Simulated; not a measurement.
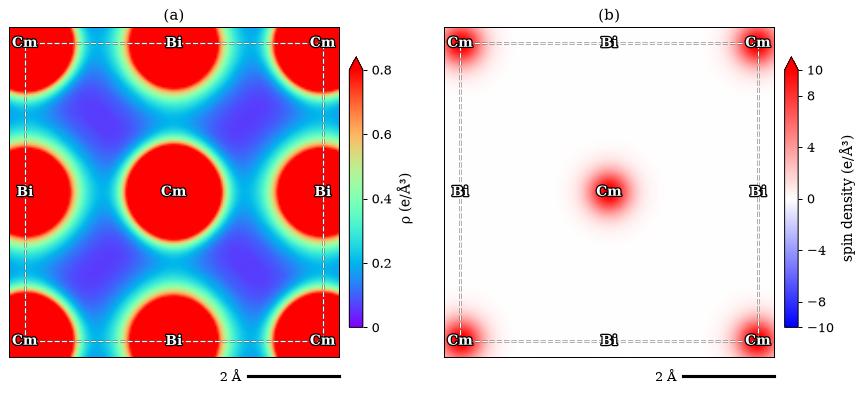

The picture shows: CmBi. (a) valence charge density (pseudo); (b) magnetisation density (up minus down) on the (010) plane of the conventional cell.

Space group Fm-3m; started from the rocksalt prototype; changed on purpose from its base cell (volume × 1.040); the SCF solution may not be the lowest one; no Hubbard U on the f states and no spin–orbit coupling; spin-polarised.

Computed with DFT r2SCAN, scalar-relativistic, plane waves, PAW.

In a PAW calculation such maps are meaningful between the atoms, not at the nuclei.

Q: Read the bonding off the picture.

A:
- Atoms in the plane: Cm and Bi.
- Cm–Bi (3.27 Å): ρ at the midpoint is about 0.21 e/Å³.
- Between the atoms the lowest density in this plane is 0.06 e/Å³.
- The largest spin moments sit on Cm: +6.9 μB (×4) in one cell of 8 atoms, with smaller moments on Bi (up to −0.11 μB): parallel main moments, as the calculation's own cell holds one site of this kind. The cell of the calculation (2 atoms) carries 7.0 μB of net spin moment.

A run of the r2SCAN single point behind this (2 atoms in its input) took 44 s (wall time) on 2 threads (processor not recorded). The program was a development build.
